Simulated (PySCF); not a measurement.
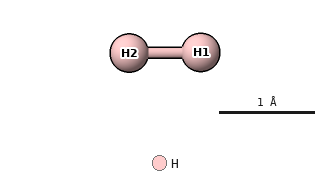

Figure 1. The input geometry (ball-and-stick view, seen on its broad side; atoms are numbered from 1 in the order of the input). Bond lengths as drawn: H–H 0.76 Å.

**Geometry relaxation, with input and output: H₂**

H₂, computed with RKS PBE0-D4/def2-TZVP, density fitting (PySCF 2.14.0).

## Input
```python
import json, numpy as np
from pyscf import gto, scf, dft, mp, cc
EV, BOHR = 27.211386245988, 0.529177210903
mol = gto.M(atom="""
H 0.960861 0.867242 -1.028672
H 1.252034 0.314770 -0.601150
""", basis="def2-tzvp", charge=0, spin=0, max_memory=7225, verbose=0)
def mean_field(mol, dm=None):
    mf = dft.RKS(mol, xc="pbe0").density_fit()
    mf.conv_tol = 1e-9; mf.grids.level = 4
    mf.kernel(dm0=dm)
    if not mf.converged: mf = mf.newton().run(mf.mo_coeff, mf.mo_occ)
    assert mf.converged
    return mf
def d4(mol):
    from pyscf.dispersion.dftd4 import DFTD4Dispersion
    real = gto.M(atom=[(mol.atom_pure_symbol(i), mol.atom_coord(i)) for i in range(2)], unit='B', charge=mol.charge, spin=None, basis='def2-svp', verbose=0)
    r = DFTD4Dispersion(real, xc="pbe0", atm=True).get_dispersion(grad=True); return r["energy"], r["gradient"]
def energy_and_gradient(mol, dm=None):
    mf = mean_field(mol, dm); e, g = d4(mol)
    return mf, (mf.e_tot + e) * EV, (mf.nuc_grad_method().kernel()[:2] + g) * EV / BOHR
out = {}
# rational-function steps on a BFGS-updated Hessian; the first Hessian (eV/A^2) comes from GFN2-xTB
H = np.load("h0.npy"); x = mol.atom_coords(unit="A").ravel(); dm = old = None; trust = 0.2; steps = []
for it in range(90):
    mol.set_geom_(x.reshape(-1, 3), unit="A"); mf, e, g = energy_and_gradient(mol, dm); g = g.ravel(); dm = mf.make_rdm1()
    print(f"relax step {it + 1}: E = {e:.6f} eV, largest force component {abs(g).max():.4f} eV/A", flush=True); steps.append([e, x.reshape(-1, 3).tolist(), (-g).reshape(-1, 3).tolist()])
    if abs(g).max() < 0.008: out['converged'] = True; break
    if old is not None:
        s, z = x - old[0], g - old[1]
        if s @ z > 1e-8: H = H + np.outer(z, z) / (s @ z) - np.outer(H @ s, H @ s) / (s @ H @ s)
        trust = max(0.03, trust / 2) if e > old[2] + 1e-4 else min(0.35, trust * 1.3)
    w, V = np.linalg.eigh(H); w = np.maximum(abs(w), 0.08); f = V.T @ g; M = np.diag(np.append(w, 0.0)); M[-1, :-1] = M[:-1, -1] = f
    dx = V @ (-f / (w - np.linalg.eigvalsh(M)[0])); big = np.linalg.norm(dx.reshape(-1, 3), axis=1).max(); dx *= min(1, trust / big)
    old = (x, g, e); x = x + dx
out.update(energy=e, forces=steps[-1][2], positions=steps[-1][1], steps=steps)
out['s2'] = mf.spin_square()[0]; out['nelec'] = mol.nelec
print(f"Total energy {out['energy']:.6f} eV, <S^2> {out['s2']:.4f}")
json.dump(out, open("out.json", "w"), default=float)
```

Hardware: 4 threads of AMD EPYC, 23 GiB of memory available, shared host.

Launch command:
```bash
OMP_NUM_THREADS=4 python run.py
```

## Log
```
relax step 1: E = -31.788747 eV, largest force component 0.2746 eV/A
relax step 2: E = -31.790740 eV, largest force component 0.0481 eV/A
relax step 3: E = -31.790800 eV, largest force component 0.0017 eV/A
```

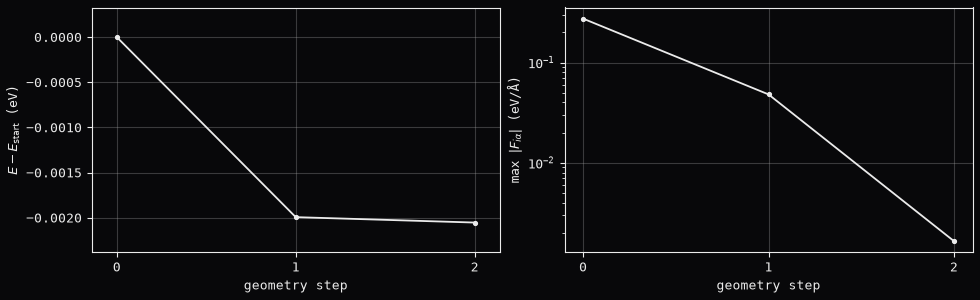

Figure 2. Progress of the relaxation, step by step (the first geometry is step 0 here and step 1 in the log). The largest moves after the best rigid fit, 0.005 Å, are those of H1 and H2. Among the contacts that change: H1–H2 0.757 → 0.746 Å. The energy falls by 0.002 eV in 2 geometry steps. Largest force component: 0.27 eV/Å at the start, 0.0017 eV/Å at the end. (Atoms are counted from 1 in the order of the input.)

```
Total energy -31.790800 eV, <S^2> 0.0000
```

## Trajectory as extended XYZ (Å, eV, eV/Å), 3 frames, from step=1 to step=3
```
2
Properties=species:S:1:pos:R:3:forces:R:3 step=1 energy=-31.78875
H     0.9609    0.8672   -1.0287    0.1447  -0.2746   0.2125
H     1.2520    0.3148   -0.6011   -0.1447   0.2746  -0.2125
2
Properties=species:S:1:pos:R:3:forces:R:3 step=2 energy=-31.79074
H     0.9633    0.8626   -1.0251   -0.0254   0.0481  -0.0372
H     1.2496    0.3194   -0.6047    0.0254  -0.0481   0.0372
2
Properties=species:S:1:pos:R:3:forces:R:3 step=3 energy=-31.79080
H     0.9629    0.8633   -1.0256    0.0009  -0.0017   0.0013
H     1.2500    0.3187   -0.6042   -0.0009   0.0017  -0.0013
```

## Summary

```json
{"quantity": "outcome", "value": "converged"}
{"quantity": "total energy", "value": "−31.7908 eV"}
{"quantity": "largest force (length of the vector) at the end", "value": "0.002 eV/Å"}
{"quantity": "wall time", "value": "1.2 s (CPU time 2.2 s)"}
{"quantity": "peak memory", "value": "0.16 GiB"}
```
